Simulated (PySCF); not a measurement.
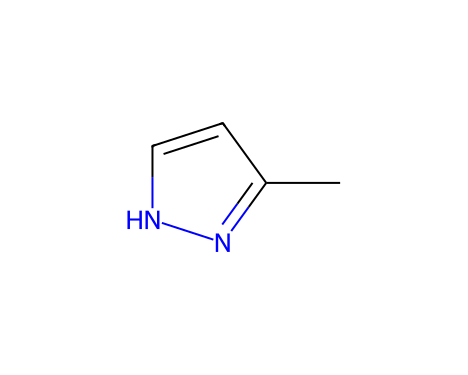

A structural formula.

Write the SMILES.

Answer. Cc1cc[nH]n1

Give the formula, hydrogens included.

Answer. C4H6N2.

An optimisation with PBE0-D3(BJ)/def2-SVP gave a structure of which point group?

Answer. C1.

The parts below concern this one geometry. Atoms keep their numbers from picture to picture. Computed geometry: PBE0-D3(BJ)/def2-SVP optimisation. No frequency run is at hand to confirm it as a minimum.

### Shape

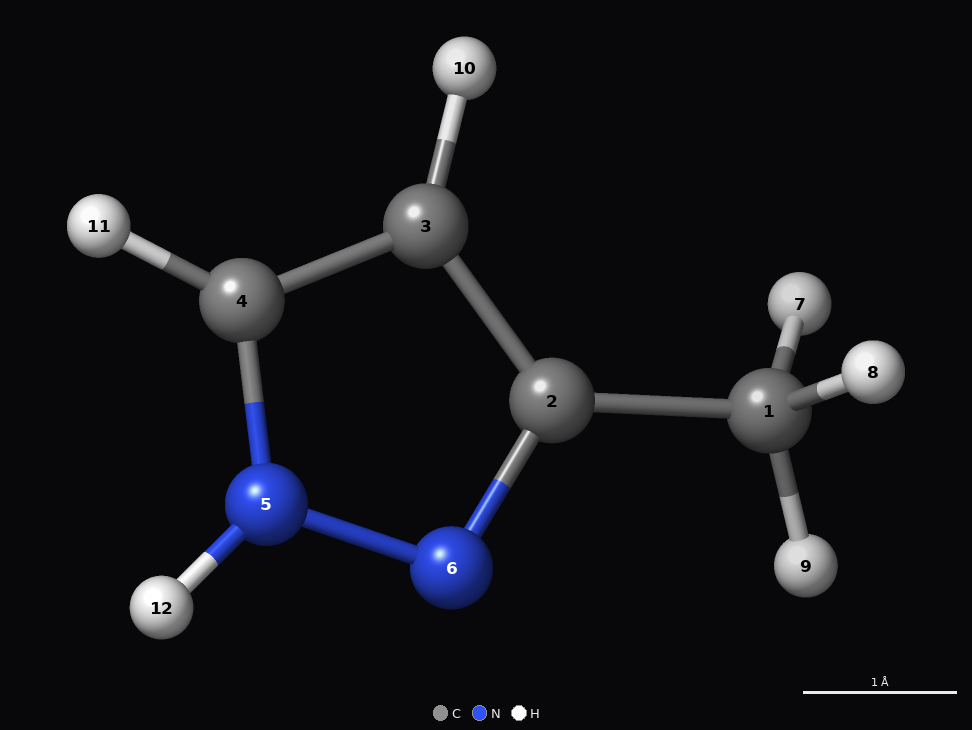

Numbered structure. No frequency run is at hand to confirm it as a minimum.

What is the geometry at N5?

Answer. N5 has 3 neighbours (C4 at 1.35, N6 at 1.33, H12 at 1.01 Å); the arrangement is trigonal planar.

What is the geometry at C3?

Answer. C3 has 3 neighbours (C2 at 1.42, C4 at 1.38, H10 at 1.09 Å); the arrangement is trigonal planar.

Describe the coordination of atom 4.

Answer. C4 has 3 neighbours (C3 at 1.38, N5 at 1.35, H11 at 1.09 Å); the arrangement is trigonal planar.

What is the geometry at C1?

Answer. C1 has 4 neighbours (C2 at 1.49, H7 at 1.10, H8 at 1.10, H9 at 1.10 Å); the arrangement is tetrahedral.

What is the dihedral angle C3–C2–N6–N5?

Answer. 0° in size, that is syn (eclipsed).

### Electronic properties

No frequency run is at hand to confirm it as a minimum. Properties computed with B3LYP/def2-SVPD, gas phase (PySCF 2.14.0). Excitations: vertical, linear response.

Predict the main results.

- dipole moment: 1.95 D
- HOMO energy (Kohn–Sham orbital): −6.88 eV
- LUMO energy (Kohn–Sham orbital): 0.26 eV
- HOMO–LUMO gap: 7.13 eV
- mean static polarisability: 60.2 bohr³
- lowest vertical singlet excitation: 6.48 eV
- its oscillator strength: 0.008
- brightest of the 6 lowest singlets: 6.94 eV
- its oscillator strength: 0.07

### Charges

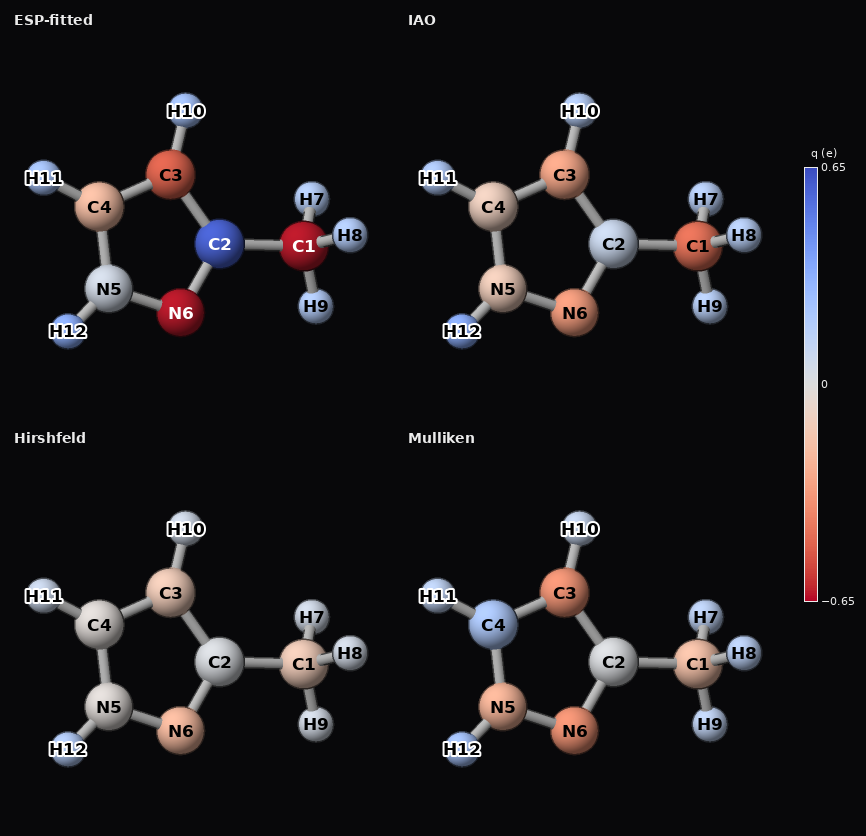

Atomic charges of one calculation by 4 schemes, on one colour scale. No frequency run is at hand to confirm it as a minimum. Level of theory: PBE0/pcSseg-1 in methanol (IEF-PCM) (PySCF 2.14.0).

Which scheme gives the most polar picture (largest mean size of the charges)?

Answer. The ESP-fitted charges are the largest in size here, and the Hirshfeld charges the smallest.

On which atom do the schemes disagree most?

Answer. On C2 (from 0.01 to 0.58 e).

List the charges (e), one line for each set of equivalent atoms.

| atom | ESP-fitted | IAO | Hirshfeld | Mulliken |
| --- | --- | --- | --- | --- |
| C1 | −0.62 | −0.43 | −0.12 | −0.17 |
| C2 | 0.58 | 0.08 | 0.02 | 0.01 |
| C3 | −0.47 | −0.27 | −0.12 | −0.33 |
| C4 | −0.19 | −0.10 | −0.02 | 0.19 |
| N5 | 0.05 | −0.11 | −0.02 | −0.22 |
| N6 | −0.62 | −0.31 | −0.20 | −0.34 |
| H7 | 0.16 | 0.16 | 0.05 | 0.14 |
| H8 | 0.17 | 0.16 | 0.05 | 0.14 |
| H9 | 0.17 | 0.16 | 0.04 | 0.13 |
| H10 | 0.23 | 0.17 | 0.06 | 0.10 |
| H11 | 0.22 | 0.18 | 0.08 | 0.13 |
| H12 | 0.32 | 0.32 | 0.18 | 0.22 |

### Ring current

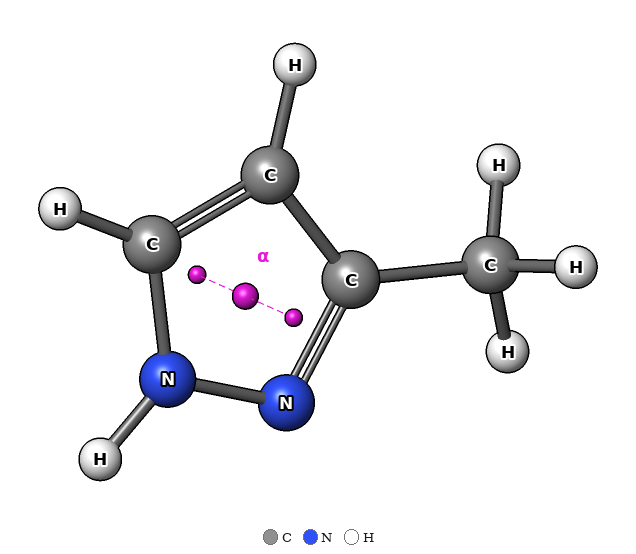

The small points mark where nucleus-independent chemical shifts (NICS) were computed: at the centre of each lettered ring and 1 Å above and below it. No frequency run is at hand to confirm it as a minimum. Properties computed with GIAO PBE0/pcSseg-1 NMR shielding, non-relativistic, IEF-PCM water (PySCF 2.14.0).

Give NICS(0), NICS(1) and the out-of-plane component NICS(1)zz for each ring (means of the two sides).

```json
{"ring": "α", "members": "C3N2", "NICS(0)": "−13.3", "NICS(1)": "−12.0", "NICS(1)zz": "−31.3"}
```

Values in ppm.

What do the values say about the ring currents?

Answer. Ring α: diatropic, as in an aromatic ring. NICS is one index among several.

### Quadrupole coupling

No frequency run is at hand to confirm it as a minimum. Electric field gradients from the ground-state density, PBE0/pcSseg-1 in methanol (IEF-PCM) (PySCF 2.14.0), non-relativistic apart from any core potentials.

Give the largest field-gradient component, the quadrupole coupling constant and the asymmetry for 14N at N5 (Q = 20.44 mb), 14N at N6 (Q = 20.44 mb), 2H at H7 (Q = 2.86 mb), 2H at H8 (Q = 2.86 mb), 2H at H9 (Q = 2.86 mb), 2H at H10 (Q = 2.86 mb).

| atom | V_zz (a.u.) | e²qQ/h (MHz) | η |
| --- | --- | --- | --- |
| N5 | −0.675 | −3.24 | 0.56 |
| N6 | −0.936 | −4.50 | 0.75 |
| H7 | 0.291 | 0.196 | 0.03 |
| H8 | 0.288 | 0.194 | 0.02 |
| H9 | 0.295 | 0.198 | 0.02 |
| H10 | 0.317 | 0.213 | 0.08 |

Mulliken values depend strongly on the basis set and can even reverse the polarity of a bond.

Wall time of the runs with 12 atoms in the input: PBE0/pcSseg-1 NMR shielding (2 runs), 6.5 to 7.4 s each; TDDFT B3LYP/def2-SVPD, 12 s; PBE0-D3(BJ)/def2-SVP geometry optimisation, 25 s. They ran on one thread of Intel Xeon 6975P-C. This isn't a like-for-like benchmark. The hosts were shared with other jobs, which can slow a run.
